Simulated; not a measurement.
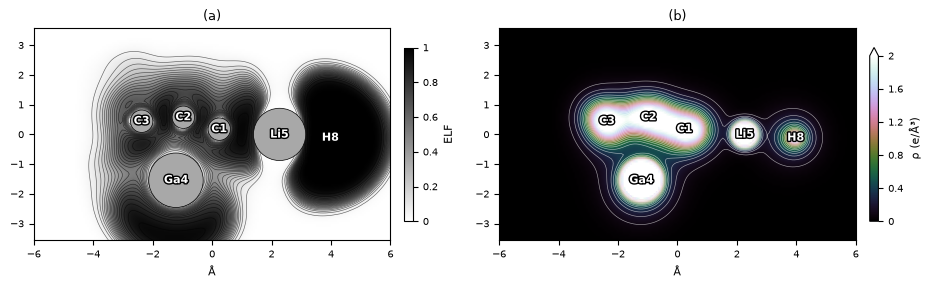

C3H3GaLi (SMILES [LiH-][C]1=[C]2[CH2][Ga]12) (charge −1). (a) ELF; (b) total electron density on the plane of atoms C3, C2 and Ga4. Grey discs cover the atomic cores in the ELF map.

Geometry: PBE0-D3(BJ)/def2-SVPD.

All numbers below come from an electronic-structure code, isolated molecule in a Gaussian basis; Kohn-Sham density functional theory, functional PBE0.

```xyz
8

C    -0.6710    0.8567    0.5751
C    -0.2656   -0.3346    0.7671
C    -0.0433   -1.6880    0.4467
Ga   -1.0961   -0.4727   -1.1937
Li   -1.1454    2.8347    0.7027
H     0.9850   -2.0079    0.2405
H    -0.6449   -2.4464    0.9617
H    -1.5303    4.4967    0.8400
```

> Interpret the plot.

- The section cuts through C, Ga, Li and H sites.
- C–C (1.27 Å): ρ is about 2.6 e/Å³ halfway; the ELF peaks at about 0.90 between the atoms: a multiple bond.
- C–Li (2.04 Å): ρ is about 0.41 e/Å³ halfway; the ELF peaks at about 1 in the valence shell of C, 0.8 Å from its nucleus, and is about 0.90 at the midpoint.
- C–Ga (2.13 Å): the density is about 0.45 e/Å³ at the midpoint; the ELF peaks at about 0.60 in the valence shell of C, 0.7 Å from its nucleus, and is about 0.20 at the midpoint.
- C–C (1.41 Å): the density is about 2 e/Å³ at the midpoint; the ELF peaks at about 0.95 between the atoms, as expected for localised, covalent bonding.
- C–Ga (2.25 Å): the density is about 0.45 e/Å³ at the midpoint; the ELF peaks at about 0.70 in the valence shell of C, 0.7 Å from its nucleus, and is about 0.40 at the midpoint.

The run behind this (8 atoms in its input) needed 8.1 s on 2 threads of Arm Neoverse V1. The command was `dft run input.yaml --threads 2 --pin off --max-ram 4350MiB --events-out events.jsonl --progress --plain --runs-dir runs`. The host was shared, so the time is rough. The program was a development build.
